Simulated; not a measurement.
**Single-point calculation, with input and output: Ca3CS**

Ca3CS (Pm-3m, 5 atoms in the cell), computed with DFT PBEsol, scalar-relativistic, plane waves, PAW, no spin polarisation.

Figures and captions count atoms from 1; the log counts them from 0 in places.

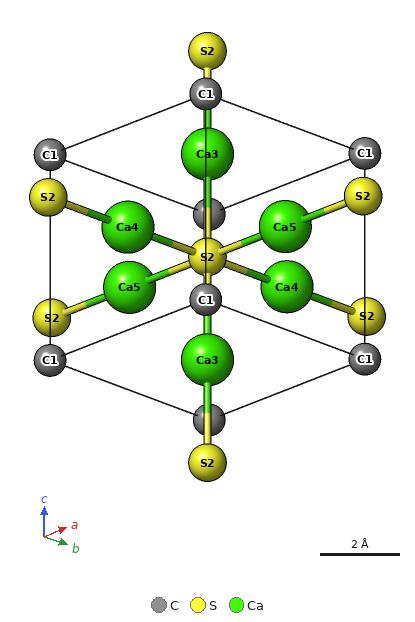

**Figure 1.** The structure (ball-and-stick view of the cell of the calculation, seen at an oblique angle; bonded neighbours outside the cell are drawn too; atoms are numbered from 1 in the order of the input). An atom can appear more than once, as a periodic image.

Input file
```yaml
crystal:
  lattice:
    - [5.68, 0.0, 0.0]
    - [0.0, 5.68, 0.0]
    - [0.0, 0.0, 5.68]
  atoms:
    - { symbol: C, position: [0.0, 0.0, 0.0] }
    - { symbol: S, position: [0.5, 0.5, 0.5] }
    - { symbol: Ca, position: [0.5, 0.5, 0.0] }
    - { symbol: Ca, position: [0.5, 0.0, 0.5] }
    - { symbol: Ca, position: [0.0, 0.5, 0.5] }
basis:
  ecutwfc: 420
kpoints:
  mp_grid: { grid: [4, 4, 4] }
hamiltonian:
  xc: pbesol
scf:
  occupations: { method: gaussian, width: 0.05 }
output:
  forces: true
  stress: true
  eigenvalues: true
```

Machine: 1 thread of Arm Neoverse N1, 54 GiB of memory available, shared host.

Run as:
```bash
dft run input.yaml --threads 1 --pin off --max-ram 1228MiB --backend cpu --events-out ev --progress --plain --runs-dir out
```

What the program printed
```
Engine: dft, aarch64-unknown-linux-gnu
Pseudopotentials: kind: paw
Pseudopotential: C, paw, valence charge 4, recommended cutoff 420 eV (normal), C.paw
Pseudopotential: S, paw, valence charge 6, recommended cutoff 420 eV (normal), S.paw
Pseudopotential: Ca, paw, valence charge 10, recommended cutoff 420 eV (normal), Ca.paw
Functional definition: PBEsol
  exchange = pbesol_x
  correlation = pbesol_c
Crystal: 5 atoms, lattice volume = 183.250 Å³
Basis set: ecut = 420 eV, 3695 PW (Γ), exchange–correlation on 80×80×80 points (8 copies of the dense FFT grid, shifted against one another)
Bands: 25, of which v1, the nominal top of the filled ones, is band 20 counted from 1 (19 counted from 0)
Symmetry: 48 space group operations
Space group: Pm-3m (ITA 221), of the structure as read, at distance tolerance 5.7e-5 Å
k-points: 10 of 64
Non-local potential: C, projectors of the file, l = 0: 2, l = 1: 2, l = 2: 1
Non-local potential: S, projectors of the file, l = 0: 2, l = 1: 2, l = 2: 2
Non-local potential: Ca, projectors of the file, l = 0: 3, l = 1: 2, l = 2: 2
PAW form: soft (Blöchl's): semilocal exchange-correlation on the pseudo side does not see the compensation charge
PAW frozen core: C, regenerated for the run's functional, and the local potential with it (the file was generated under x = pbe(κ = 0.804, μ = 0.2195149727645171), c = pbe(β = 0.06672455060314922))
PAW frozen core: S, regenerated for the run's functional, and the local potential with it (the file was generated under x = pbe(κ = 0.804, μ = 0.2195149727645171), c = pbe(β = 0.06672455060314922))
PAW frozen core: Ca, regenerated for the run's functional, and the local potential with it (the file was generated under x = pbe(κ = 0.804, μ = 0.2195149727645171), c = pbe(β = 0.06672455060314922))
PAW one-centre angular grid: C, 110 points (default); XC on 64 Gauss nodes
PAW one-centre angular grid: S, 110 points (default); XC on 64 Gauss nodes
PAW one-centre angular grid: Ca, 110 points (default); XC on 64 Gauss nodes
Initial density: superposition of atomic densities (neutral atoms: chi_scale 0, normalization atom), corrected by the library's trained network
Initial wavefunctions: pseudopotential atomic-orbital guess
Functional: x = pbesol(κ = 0.804, μ = 0.12345679012345678), c = pbesol(β = 0.046)
SCF iter   1: F=—  HF=-6510.509374 eV  |F-HF|=—  |Δ(HF+E_count)|=         —  Δρ=1.05e-2  dr2=8.08e-1  ethr=1.77e-3  ⟨swp⟩=9.5  Hψ=1428  notcnv=0
preconditioner: auto → Resta (q_TF=auto, 2.117 Å⁻¹)  ε∞=6.2  [insulator: Δε(μ)=0.197 eV  Ē_g=4.480 eV  σ=0.050 eV  W_gap=0.74  n_scr=26 (ndim 8)  ℏωp=10.3 eV  f_vac=0.000  D(μ)=2.33/eV (n_scr^D=6)  ε∞_Penn≈6.2]
SCF iter   2: F=—  HF=-6510.438644 eV  |F-HF|=—  |Δ(HF+E_count)|=   7.07e-2  Δρ=3.01e-3  dr2=3.19e-2  ethr=1.77e-3  ⟨swp⟩=2.1  Hψ=368  notcnv=0  defer=7
SCF iter   3: F=—  HF=-6510.432534 eV  |F-HF|=—  |Δ(HF+E_count)|=   6.11e-3  Δρ=1.49e-3  dr2=1.05e-2  ethr=7.97e-5  ⟨swp⟩=2.0  Hψ=294  notcnv=0  defer=8
SCF iter   4: F=—  HF=-6510.428793 eV  |F-HF|=—  |Δ(HF+E_count)|=   3.74e-3  Δρ=2.86e-4  dr2=5.46e-4  ethr=2.64e-5  ⟨swp⟩=2.0  Hψ=314  notcnv=0  defer=8
SCF iter   5: F=—  HF=-6510.428672 eV  |F-HF|=—  |Δ(HF+E_count)|=   1.21e-4  Δρ=9.33e-5  dr2=2.78e-5  ethr=1.36e-6  ⟨swp⟩=2.1  Hψ=295  notcnv=0  defer=8
SCF iter   6: F=—  HF=-6510.428781 eV  |F-HF|=—  |Δ(HF+E_count)|=   1.10e-4  Δρ=1.94e-5  dr2=1.34e-6  ethr=6.95e-8  ⟨swp⟩=2.9  Hψ=454  notcnv=0  defer=8
SCF iter   7: F=-6510.428781 eV  HF=-6510.428781 eV  |F-HF|=1.53e-8  |Δ(HF+E_count)|=   1.16e-7  Δρ=4.69e-6  dr2=6.26e-8  ethr=2.50e-10  ⟨swp⟩=11.6  Hψ=1353  notcnv=0
SCF 1 converged in 7 iterations: F = -6510.428781 eV  dr2 = 6.26e-8
  greatest PAW one-centre occupation: 0.996 electrons in one spin orbital (limit 2), on the Ca atom at site 4 (counted from 0), in its partial waves of l = 0
```

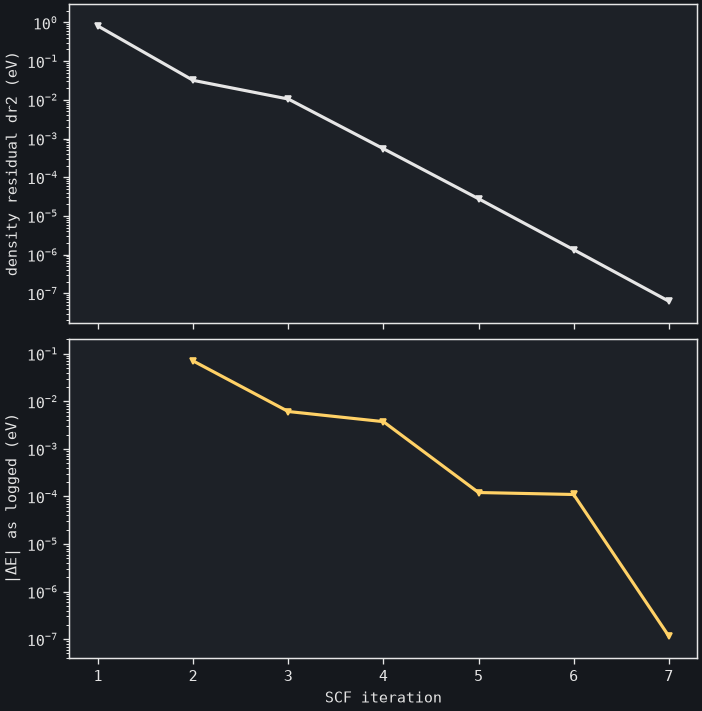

**Figure 2.** Convergence of the self-consistent field: density residual dr2 and size of the energy change against the SCF iteration. The residual falls at every step.

```
SCF converged after 7 iterations
Free energy (F): -6510.428781 eV
Harris-Foulkes:  -6510.428781 eV  (|F-HF|=1.53e-8)
Internal energy: -6510.426114 eV  (E = F + TS)
E sigma→0 (E₀):  -6510.427448 eV
Entropy (-TS):   -0.002667 eV (-0.533 meV/atom)
Fermi energy:    3.882238 eV
--- Per-component energies (eV) ---
  E_band       = -596.247200
  E_kinetic    = 1001.236362
  E_local      = -3108.805345  (includes V_loc(G=0)·N_el)
  E_nonlocal   = 249.035853
  E_hartree    = 1054.318449
  E_xc         = -540.539599
  E_vxc        = -643.270661  (∫ρ·V_xc dr)
  E_paw        = -3187.332057  (= ΣΔE_a)
  E_vpaw       = -203.084505  (= ΣTr[D̂ρ^β])
  E_aug_tail   = -0.000012  (compensation charges beyond the density's cutoff)
  E_ewald      = -1978.779198
  E_core_change = 0.439433  (= ΣΔE_core)
  E_smearing   = -0.002667  (= −TS)
  E_closure    = 0.000000  (closes the sum)
  Σ components = -6510.428781   (vs F -6510.428781, Δ=0.00e0)
--- Forces (eV/Å), atoms counted from 1 ---
  atom   1  C     -0.00000000     0.00000000     0.00000000
  atom   2  S      0.00000000    -0.00000000    -0.00000000
  atom   3  Ca     0.00000000    -0.00000000     0.00000000
  atom   4  Ca     0.00000000    -0.00000000     0.00000000
  atom   5  Ca     0.00000000    -0.00000000     0.00000000
  max |Σ_I F_I| component: 6.70e-29 eV/Å
--- Stress (GPa, compression-positive) ---
       -6.664726      -0.000000       0.000000
        0.000000      -6.664726       0.000000
        0.000000       0.000000      -6.664726
  P = ⅓ Tr σ = -6.6647 GPa (-66.647 kbar)
--- Band table (eV; the first three rows and the last of 10) ---
  k-point 0: bands = ["-38.5403", "-38.5302", "-38.5302", "-19.6370", "-19.6370", "-19.6370", "-19.5879", "-19.5879", "-19.5879", "-19.5615", "-19.5615", "-19.5615", "-10.0408", "-3.7563", "-0.3050", "-0.3050", "-0.3050", "2.6434", "4.0696", "4.0696", "4.0696", "4.3294", "4.3294", "4.3294", "4.3629"]
  k-point 1: bands = ["-38.5390", "-38.5315", "-38.5302", "-19.6312", "-19.6312", "-19.6290", "-19.5896", "-19.5896", "-19.5882", "-19.5752", "-19.5656", "-19.5656", "-9.9810", "-3.7407", "-0.7179", "-0.3387", "-0.3387", "2.5174", "3.7845", "3.7845", "3.8963", "4.4024", "4.6632", "4.8911", "4.8912"]
  k-point 2: bands = ["-38.5369", "-38.5335", "-38.5302", "-19.6236", "-19.6236", "-19.6106", "-19.5992", "-19.5930", "-19.5930", "-19.5885", "-19.5697", "-19.5697", "-9.9196", "-3.7260", "-1.0681", "-0.3715", "-0.3715", "2.3304", "3.6635", "3.6635", "4.1415", "4.4854", "5.1990", "5.4401", "5.4401"]
  k-point 9: bands = ["-38.5335", "-38.5335", "-38.5335", "-19.7101", "-19.6218", "-19.6218", "-19.6218", "-19.5653", "-19.5653", "-19.5653", "-19.5594", "-19.5594", "-9.6770", "-3.6771", "-1.1978", "-1.1978", "-1.1978", "3.2372", "3.2372", "3.2372", "5.0188", "5.0188", "5.0188", "5.2332", "5.7976"]
```

Summary

| quantity | value |
| --- | --- |
| outcome | converged |
| space group (tolerance 0.01 Å) | Pm-3m (221) |
| electrons treated | 40 |
| free energy | −6510.4288 eV |
| Fermi energy | 3.882 eV |
| gap on the k-point mesh | none (metallic) |
| pressure | −6.66 GPa |
| largest force (length of the vector) | under 0.001 eV/Å |
| wall time | 6.6 s |
| peak memory | 0.37 GiB |

Remarks

The cell is under a tension of 6.7 GPa at this level, so it is not at its equilibrium volume.
